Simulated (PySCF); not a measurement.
CHBrSi₂

The calculation's input:

```
from pyscf import gto, dft

molecule = gto.M(
    atom='''
C      2.526479    -0.249469     0.251980
Br     0.289327     1.920305     0.198667
Si     0.820508    -0.595200    -0.129372
Si     2.711486     1.381270     0.946150
H      3.312193    -1.015475     0.278084
''',
    charge=0,
    verbose=3,
    max_memory=3720,
    basis='def2-tzvpd',
)

mf = dft.RKS(molecule)
mf.xc = 'pbe0'
mf = mf.density_fit(auxbasis='def2-universal-jkfit')
mf.max_cycle = 100
mf.conv_tol = 1e-09
mf.grids.level = 3
mf.kernel()
if not mf.converged:
    mf = mf.newton().run(mf.mo_coeff, mf.mo_occ)

e_tot = mf.e_tot
print('Final energy', e_tot)
grad = mf.nuc_grad_method().kernel()
dip = mf.dip_moment()
pop, q = mf.mulliken_pop()
```

Run with:

```sh
OMP_NUM_THREADS=2 python job.py
```

Geometry: B3LYP-D3(BJ)/def2-SVP.

Theory: PySCF, Gaussian-basis quantum chemistry of an isolated molecule with PySCF, energy and nuclear gradient, functional PBE0.

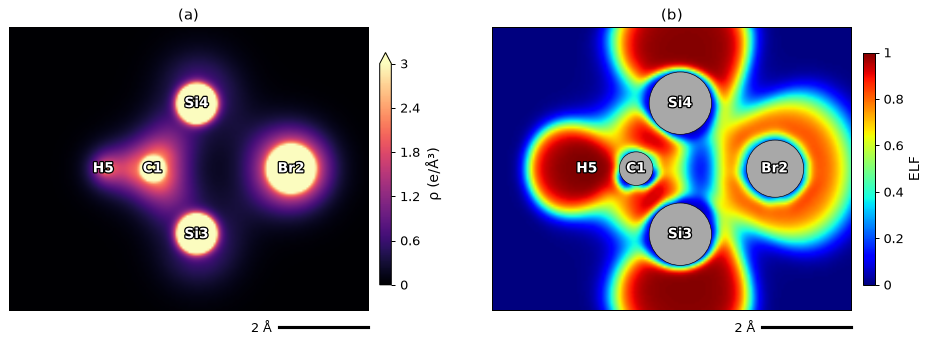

Figure 1. (a) electron density; (b) electron localisation function on the molecular plane. Grey discs cover the atomic cores in the ELF map.

What does the map show?

The plane passes through C, Br, Si and H nuclei. C–Si (1.78 Å): ρ is about 1.1 e/Å³ halfway; the ELF peaks at about 0.90 between the atoms: localised, covalent bonding. Si–Br (2.59 Å): the density is about 0.39 e/Å³ at the midpoint, with its minimum of 0.33 e/Å³ about 1.0 Å from Si; the ELF peaks at about 0.80 between the atoms, as expected for a polar covalent bond. C–H (1.10 Å): ρ is about 1.9 e/Å³ halfway; the ELF climbs to about 1 towards the hydrogen, as it does in any bond to H: a covalent bond by its length. The ELF also peaks beside Si3, Br2 and Si4, away from the bonds: lone-pair regions.

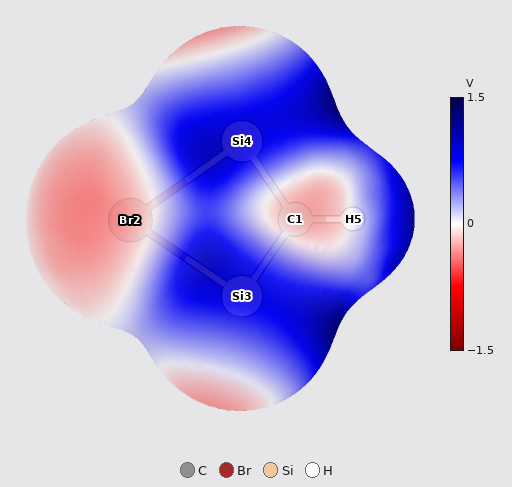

Figure 2. The molecular electrostatic potential painted on the density surface at 0.002 e/bohr³, seen across its widest extent; the colour scale runs from red (negative) to blue (positive).

Where is the surface potential most negative and most positive?

The most negative region (about −0.4 V, or −9 kcal/mol for a unit charge) lies over C1, the most positive (about +1.3 V, or +30 kcal/mol for a unit charge) over Si3 and Si4.

How polar is the molecule by this calculation?

Its dipole moment is 1.46 D.

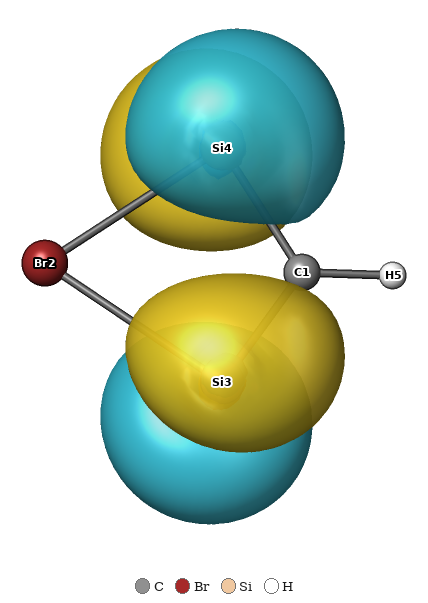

Figure 3. One frontier orbital at ±0.1 Å⁻³ᐟ² (yellow and cyan are the two phases), seen at a tilt.

Which orbital is it: HOMO or LUMO?

The LUMO, at −2.75 eV. Its weight (Hirshfeld) is mainly on Si3 (about 45 %) and Si4 (about 45 %).

Run time: the PySCF run behind this (5 atoms in its input) took 21 s of wall time on 2 threads of Arm Neoverse V1. The host was shared, so the time is rough.
